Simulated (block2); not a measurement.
# AlCl2F (SMILES [F][Al]([Cl])[Cl]): DMRG/STO-3G

What is the vertical singlet–triplet gap of AlCl2F at DMRG/STO-3G? 

The calculation is run with block2 0.5.4.

4 further runs of the same task are left out: 1 that didn't finish, 3 set aside as unsound or not needed.

## (1) The molecule

The species is AlCl2F (4 atoms), meant as a singlet with charge 0. As SMILES, `[F][Al]([Cl])[Cl]`. Geometry: a GFN2-xTB relaxation, a rough one for these elements and not checked as a minimum.

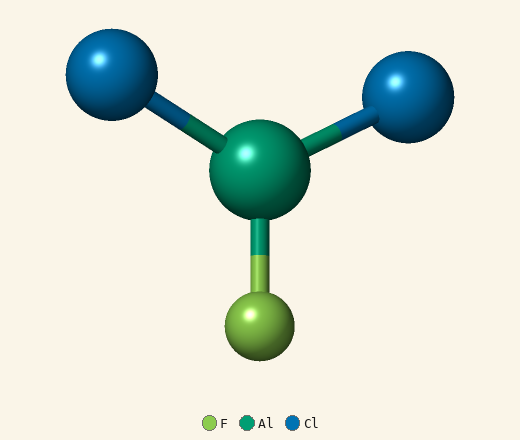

The structure, seen from a chosen angle (fluorine green, aluminium teal, chlorine blue).

## (2) A single-point energy at DMRG/STO-3G

integrals.py

```python
from pyscf import ao2mo, cc, dft, gto, mcscf, mp, scf
from pyscf.tools import fcidump

mol = gto.M(atom="""
F      0.084610     0.379070     1.643230
Al     0.002880     0.008800     0.032640
Cl     1.230480    -1.457880    -0.612840
Cl    -1.317980     1.070000    -1.063040
""", basis="sto-3g", verbose=3, max_memory=2000)
print("basis functions = %d" % (mol.nao))
mf = scf.RHF(mol)
mf.conv_tol = 1e-10
mf.max_cycle = 200
mf.kernel()
if not mf.converged:
    mf = mf.newton().run(mf.mo_coeff, mf.mo_occ)
print("E(HF) = %.10f" % (mf.e_tot))
ref = mf
pt = mp.MP2(ref, frozen=16).run()
mycc = cc.CCSD(ref, frozen=16)
mycc.max_cycle = 150
mycc.kernel()
print(f"E(MP2) = {pt.e_tot:.10f}")
if mycc.converged:
    print(f"E(CCSD) = {mycc.e_tot:.10f}")
    print(f"CCSD(T) total energy = {mycc.e_tot + mycc.ccsd_t():.10f}")
    print("T1 = %.4f" % (mycc.get_t1_diagnostic()))
ks = dft.RKS(mol, xc="pbe0").set(conv_tol=1e-9, verbose=3).run()
if ks.converged:
    print(f"E(PBE0) = {ks.e_tot:.8f}")
ks = dft.RKS(mol, xc="wb97x").set(conv_tol=1e-9, verbose=3).run()
if ks.converged:
    print(f"E(wB97X) = {ks.e_tot:.8f}")
ks = dft.RKS(mol, xc="m062x").set(conv_tol=1e-9, verbose=3).run()
if ks.converged:
    print(f"E(M06-2X) = {ks.e_tot:.8f}")
occ_no, mo = mcscf.addons.make_natural_orbitals(mp.MP2(mf, frozen=16).run())
mf.mo_coeff = mo
cas = mcscf.CASCI(mf, 16, 24)
h1, ecore = cas.get_h1eff()
fcidump.from_integrals("FCIDUMP", h1, cas.get_h2eff(), 16, 24, nuc=ecore, ms=0)
```

block.conf

```
sym c1
orbitals FCIDUMP
nelec 24
spin 0
irrep 1
occ 2 2 2 2 2 2 2 2 2 2 2 2 0 0 0 0
cbias 0.2
schedule
0 100 1E-08 1E-04
4 200 1E-08 1E-05
6 200 1E-09 0.0
end
maxiter 12
sweep_tol 1E-06
fiedler
mem 1g
num_thrds 1
prefix ./tmp
outputlevel 2
onepdm
```

Started as:

```console
$ python integrals.py && block2main block.conf
```

Log:

```text
$ python integrals.py
basis functions = 32
converged SCF energy = -1246.43763615923
E(HF) = -1246.4376361592
E(RMP2) = -1246.48489368214  E_corr = -0.0472575229074425
E(SCS-RMP2) = -1246.48605253994  E_corr = -0.0484163807091802
E(CCSD) = -1246.493653389747  E_corr = -0.05601723051331345
E(MP2) = -1246.4848936821
E(CCSD) = -1246.4936533897
CCSD(T) correction = -0.00410303276946139
CCSD(T) total energy = -1246.4977564225
T1 = 0.0124
converged SCF energy = -1248.02901797911
E(PBE0) = -1248.02901798
converged SCF energy = -1248.48016940415
E(wB97X) = -1248.48016940
converged SCF energy = -1248.53913957383
E(M06-2X) = -1248.53913957
E(RMP2) = -1246.48489368214  E_corr = -0.0472575229074425
E(SCS-RMP2) = -1246.48605253994  E_corr = -0.0484163807091802

$ block2main block.conf

[... 69 lines left out ...]
 --> Site =    2-   3 .. Mmps =   35 Ndav =  39 E =  -1243.3286854483 Error = 0.00e+00 FLOPS = 4.10e+09 Tdav = 0.05 T = 0.06
[... 25 lines left out ...]
 <-- Site =   10-  11 .. Mmps =  100 Ndav =   3 E =  -1246.4873696615 Error = 7.59e-11 FLOPS = 5.67e+09 Tdav = 0.01 T = 0.03
[... 25 lines left out ...]
 --> Site =    6-   7 .. Mmps =  100 Ndav =   6 E =  -1246.4981595756 Error = 7.99e-06 FLOPS = 1.30e+10 Tdav = 0.14 T = 0.19
[... 25 lines left out ...]
 <-- Site =    6-   7 .. Mmps =  100 Ndav =   4 E =  -1246.4981977116 Error = 5.46e-06 FLOPS = 1.25e+10 Tdav = 0.10 T = 0.16
[... 25 lines left out ...]
 --> Site =   10-  11 .. Mmps =  200 Ndav =   2 E =  -1246.4982296867 Error = 2.54e-09 FLOPS = 8.48e+09 Tdav = 0.02 T = 0.09
[... 25 lines left out ...]
 <-- Site =    2-   3 .. Mmps =  200 Ndav =   1 E =  -1246.4982337824 Error = 5.21e-13 FLOPS = 4.29e+09 Tdav = 0.00 T = 0.04
[... 25 lines left out ...]
 --> Site =   14-  15 .. Mmps =    3 Ndav =   1 E =  -1246.4982350555 Error = 2.31e-16 FLOPS = 4.94e+07 Tdav = 0.00 T = 0.00
[... 59 lines left out ...]
 <-- Site =    5-   6 .. Nterms =           21 Error =  0.000000000000/ 0.000000000000 FLOPS = 9.39e+09 Tmult = 0.00 T = 0.02
 <-- Site =    4-   5 .. Nterms =           23 Error =  0.000000000000/ 0.000000000000 FLOPS = 4.21e+09 Tmult = 0.00 T = 0.02
 <-- Site =    3-   4 .. Nterms =           25 Error =  0.000000000000/ 0.000000000000 FLOPS = 1.52e+09 Tmult = 0.00 T = 0.03
 <-- Site =    2-   3 .. Nterms =           27 Error =  0.000000000000/ 0.000000000000 FLOPS = 1.29e+09 Tmult = 0.00 T = 0.03
 <-- Site =    1-   2 .. Nterms =           29 Error =  0.000000000000/ 0.000000000000 FLOPS = 8.53e+08 Tmult = 0.00 T = 0.02
 <-- Site =    0-   1 .. Nterms =           31 Error =  0.000000000000/ 0.000000000000 FLOPS = 3.88e+07 Tmult = 0.00 T = 0.01
[... 7 lines left out ...]
NPDM Sorting | Nsites =    16 | Nmaxops =  2 | DotSite = 2 | SymbolFree = T | Compressed = T | LowMem = F | Mem = 2.00 KB
 Site =     0 ..  T = 0.000
 Site =     1 ..  T = 0.000
 Site =     2 ..  T = 0.000
 Site =     3 ..  T = 0.000
 Site =     4 ..  T = 0.000
 Site =     5 ..  T = 0.000
 Site =     6 ..  T = 0.000
 Site =     7 ..  T = 0.000
 Site =     8 ..  T = 0.000
 Site =     9 ..  T = 0.000
 Site =    10 ..  T = 0.000
 Site =    11 ..  T = 0.000
 Site =    12 ..  T = 0.000
 Site =    13 ..  T = 0.000
 Site =    14 ..  T = 0.000
Ttotal =      0.000

DMRG OCC =   2.000 2.000 2.000 1.999 1.998 1.997 1.995 1.995 1.987 1.981 1.986 1.966 0.041 0.026 0.015 0.013
```

Wall time 20 s (1 thread of Intel Xeon Platinum 8488C (Sapphire Rapids), shared host); peak memory 0.34 GiB.

## (3) The triplet: a single-point energy at DMRG/STO-3G

prepare.py

```python
from pyscf import ao2mo, cc, dft, gto, mcscf, mp, scf
from pyscf.tools import fcidump

geom = """
F      0.15988973     0.71633848     3.10525466
Al     0.00544241     0.01662959     0.06168066
Cl     2.32527020    -2.75499392    -1.15809976
Cl    -2.49062124     2.02200695    -2.00885446
"""
mol = gto.M(
    atom=geom,
    basis="sto-3g",
    unit="bohr",
    spin=2,
    verbose=4,
    max_memory=2000,
)
print("basis functions          = %d" % (mol.nao))
mf = scf.ROHF(mol)
mf.conv_tol = 1e-10
mf.max_cycle = 200
mf.kernel()
if not mf.converged:
    mf = mf.newton().run(mf.mo_coeff, mf.mo_occ)
print("SCF energy               = %.10f" % (mf.e_tot))
ref = scf.UHF(mol).run(mf.make_rdm1(), conv_tol=1e-10)
pt = mp.MP2(ref, frozen=16).run()
mycc = cc.CCSD(ref, frozen=16)
mycc.max_cycle = 150
mycc.kernel()
print(f"MP2 total energy         = {pt.e_tot:.10f}")
if mycc.converged:
    print("E(CCSD)                  = %.10f" % (mycc.e_tot))
    print(f"E(CCSD(T))               = {mycc.e_tot + mycc.ccsd_t():.10f}")
ks = dft.UKS(mol, xc="pbe0").set(conv_tol=1e-9, verbose=3).run(mf.make_rdm1())
if ks.converged:
    print(f"E(PBE0)                  = {ks.e_tot:.8f}")
ks = dft.UKS(mol, xc="wb97x").set(conv_tol=1e-9, verbose=3).run(mf.make_rdm1())
if ks.converged:
    print(f"E(wB97X)                 = {ks.e_tot:.8f}")
ks = dft.UKS(mol, xc="m062x").set(conv_tol=1e-9, verbose=3).run(mf.make_rdm1())
if ks.converged:
    print("E(M06-2X)                = %.8f" % (ks.e_tot))
occ_no, mo = mcscf.addons.make_natural_orbitals(mp.MP2(mf.to_uhf(), frozen=16).run())
mf.mo_coeff = mo
cas = mcscf.CASCI(mf, 16, 24)
h1, ecore = cas.get_h1eff()
fcidump.from_integrals("FCIDUMP", h1, cas.get_h2eff(), 16, 24, nuc=ecore, ms=2)
ci = mcscf.CASCI(mf, 16, (13, 11))
ci.fix_spin_(ss=2)
ci.fcisolver.conv_tol = 1e-10
ci.fcisolver.max_cycle = 200
ci.kernel()
print(f"FCI energy               = {ci.e_tot:.10f}")
```

dmrg.conf

```
sym c1
orbitals FCIDUMP
nelec 24
spin 2
irrep 1
occ 2 2 2 2 2 2 2 2 2 2 2 1 1 0 0 0
cbias 0.3
schedule
0 50 1E-07 1E-04
2 100 1E-07 1E-04
6 200 1E-07 1E-05
10 200 1E-08 0.0
end
maxiter 16
sweep_tol 1E-06
fiedler
mem 2g
num_thrds 1
prefix ./tmp
outputlevel 2
onepdm
```

Started as:

```console
$ python prepare.py && block2main dmrg.conf
```

Log:

```text
$ python prepare.py

[INPUT] verbose = 4
[INPUT] num. atoms = 4
[INPUT] num. electrons = 56
[INPUT] charge = 0
[INPUT] spin (= nelec alpha-beta = 2S) = 2
[INPUT] symmetry False subgroup None
[INPUT] Mole.unit = bohr
[INPUT] Symbol           X                Y                Z      unit          X                Y                Z       unit  Magmom
[INPUT]  1 F      0.084610001376   0.379069998921   1.643230000175 AA    0.159889730000   0.716338480000   3.105254660000 Bohr   0.0
[INPUT]  2 Al     0.002879999344   0.008800000055   0.032639999627 AA    0.005442410000   0.016629590000   0.061680660000 Bohr   0.0
[INPUT]  3 Cl     1.230479999071  -1.457879998687  -0.612840000964 AA    2.325270200000  -2.754993920000  -1.158099760000 Bohr   0.0
[INPUT]  4 Cl    -1.317980001241   1.069999998262  -1.063040000287 AA   -2.490621240000   2.022006950000  -2.008854460000 Bohr   0.0

nuclear repulsion = 247.384595667039
number of shells = 18
number of NR pGTOs = 96
number of NR cGTOs = 32
basis = sto-3g
ecp = {}
CPU time:         0.47
basis functions          = 32

[... 401 lines left out ...]
WARN: HOMO 0.0416262562824695 >= LUMO -0.182808085968448
[... 79 lines left out ...]
WARN: HOMO -0.0266204488634986 >= LUMO -0.152088485852398
[... 79 lines left out ...]
WARN: HOMO 0.0135716709017073 >= LUMO -0.189963168837198
[... 159 lines left out ...]
 --> Site =    6-   7 .. Mmps =   50 Ndav =  12 E =  -1246.1059556961 Error = 3.04e-06 FLOPS = 8.20e+08 Tdav = 0.15 T = 0.19
[... 52 lines left out ...]
 --> Site =   11-  12 .. Mmps =  100 Ndav =   1 E =  -1246.1895441723 Error = 1.23e-07 FLOPS = 2.32e+09 Tdav = 0.00 T = 0.02
[... 61 lines left out ...]
 <-- Site =   13-  14 .. Mmps =    9 Ndav =   1 E =  -1246.1896114929 Error = 0.00e+00 FLOPS = 7.89e+08 Tdav = 0.00 T = 0.01
[... 52 lines left out ...]
 <-- Site =    8-   9 .. Mmps =  200 Ndav =   3 E =  -1246.1899669635 Error = 5.43e-08 FLOPS = 1.25e+10 Tdav = 0.39 T = 0.63
[... 52 lines left out ...]
 <-- Site =    3-   4 .. Mmps =  200 Ndav =   1 E =  -1246.1899792712 Error = 1.72e-08 FLOPS = 8.99e+09 Tdav = 0.02 T = 0.09
[... 86 lines left out ...]
 <-- Site =    5-   6 .. Nterms =           21 Error =  0.000002106003/ 0.000000000000 FLOPS = 1.47e+10 Tmult = 0.00 T = 0.02
 <-- Site =    4-   5 .. Nterms =           23 Error =  0.000000020759/ 0.000000000000 FLOPS = 8.91e+09 Tmult = 0.00 T = 0.02
 <-- Site =    3-   4 .. Nterms =           25 Error =  0.000000000017/ 0.000000000000 FLOPS = 3.34e+09 Tmult = 0.00 T = 0.02
 <-- Site =    2-   3 .. Nterms =           27 Error =  0.000000000000/ 0.000000000000 FLOPS = 1.76e+09 Tmult = 0.00 T = 0.02
 <-- Site =    1-   2 .. Nterms =           29 Error =  0.000000000000/ 0.000000000000 FLOPS = 1.22e+09 Tmult = 0.00 T = 0.02
 <-- Site =    0-   1 .. Nterms =           31 Error =  0.000000000000/ 0.000000000000 FLOPS = 1.05e+09 Tmult = 0.00 T = 0.01
[... 7 lines left out ...]
NPDM Sorting | Nsites =    16 | Nmaxops =  2 | DotSite = 2 | SymbolFree = T | Compressed = T | LowMem = F | Mem = 2.00 KB
 Site =     0 ..  T = 0.000
 Site =     1 ..  T = 0.000
 Site =     2 ..  T = 0.000
 Site =     3 ..  T = 0.000
 Site =     4 ..  T = 0.000
 Site =     5 ..  T = 0.000
 Site =     6 ..  T = 0.000
 Site =     7 ..  T = 0.000
 Site =     8 ..  T = 0.000
 Site =     9 ..  T = 0.000
 Site =    10 ..  T = 0.000
 Site =    11 ..  T = 0.000
 Site =    12 ..  T = 0.000
 Site =    13 ..  T = 0.000
 Site =    14 ..  T = 0.000
Ttotal =      0.000

DMRG OCC =   1.998 1.994 1.999 1.977 1.996 1.969 1.417 1.576 1.982 1.992 1.958 1.992 0.851 0.176 0.095 0.028
```

Wall time 4.6 min (1 thread of Intel Xeon Platinum 8488C (Sapphire Rapids), shared host); peak memory 0.67 GiB.

## (4) Outcome

Level: DMRG/STO-3G, 16 core orbitals frozen.

| quantity | value |
| --- | --- |
| run 1, DMRG/STO-3G: total energy | -1246.49824 Eh |
| run 1, DMRG/STO-3G: T1 diagnostic of the CCSD step | 0.012 |
| triplet: total energy | -1246.19000 Eh |
| vertical energy of the triplet above the singlet | 8.388 eV |

What this shows: At this shape the triplet lies 8.39 eV (193 kcal/mol) above the singlet. In a minimal basis such a difference can be off by several eV, whatever the method.
